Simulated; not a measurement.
Input file:

```
basis:
  gaussian:
    orbitals: def2-TZVPD
crystal:
  periodic: [false, false, false]
  atoms:
    - symbol: Na
      position_ang: [-2.469484, 1.611802, -1.250194]
    - symbol: O
      position_ang: [-1.551284, 1.941501, 0.600219]
    - symbol: Si
      position_ang: [-1.780088, 0.498940, 1.223322]
    - symbol: H
      position_ang: [-1.167093, 0.484933, 2.645218]
output: {forces: true, orbitals: {seedname: orbitals}}
hamiltonian:
  xc: {name: PBE0}
```

Launched as:

```sh
dft run input.yaml --threads 1 --pin off --max-ram 2610MiB --events-out events.jsonl --progress --plain --runs-dir runs
```

Geometry: B3LYP-D4/def2-TZVP.

Level of theory: isolated molecule in a Gaussian basis; Kohn-Sham density functional theory, functional PBE0.

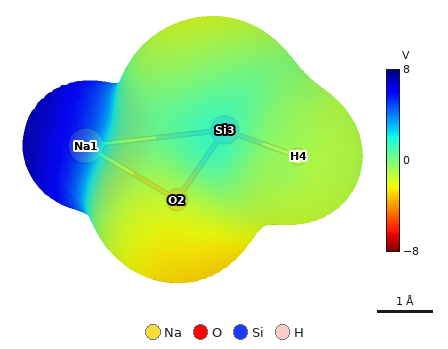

HNaOSi. The molecular electrostatic potential painted on the density surface at 0.004 e/bohr³, seen at a tilt; red is negative and blue positive.

Where is the surface potential most negative and most positive?

The most negative region (about −2.9 V, or −67 kcal/mol for a unit charge) lies over O2, the most positive (about +7.3 V, or +168 kcal/mol for a unit charge) over Na1. O2 is a likely acceptor of a hydrogen bond.

How polar is the molecule by this calculation?

Its dipole moment is 7.50 D.

The run behind this (4 atoms in its input) needed 3.9 s of wall time on one thread of Arm Neoverse V1. The host was shared, so the time is rough. The program was a development build.
